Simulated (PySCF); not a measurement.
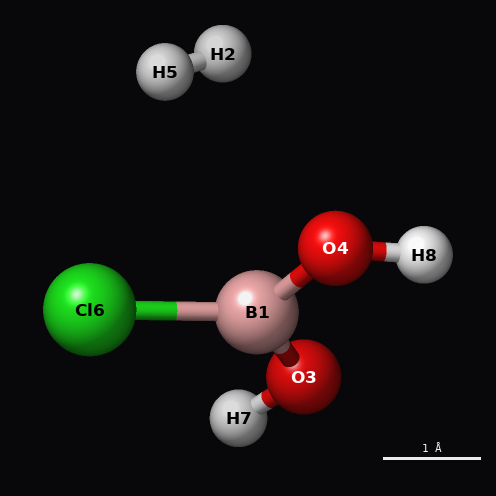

The atoms are numbered. Computed geometry: PBE0-D4/def2-TZVP optimisation. No frequency run is at hand to confirm it as a minimum.

Estimate the angles O3–B1–O4, O3–B1–Cl6, O4–B1–Cl6, B1–O3–H7, B1–O4–H8.

| angle | degrees |
| --- | --- |
| O3–B1–O4 | 121.1 |
| O3–B1–Cl6 | 120.9 |
| O4–B1–Cl6 | 117.9 |
| B1–O3–H7 | 113.5 |
| B1–O4–H8 | 112.1 |

Cost: a run of the PBE0-D4/def2-TZVP calculation behind this (8 atoms in its input) took 4.2 min of wall time on 4 threads of Arm Neoverse V1. The host was shared with other jobs.
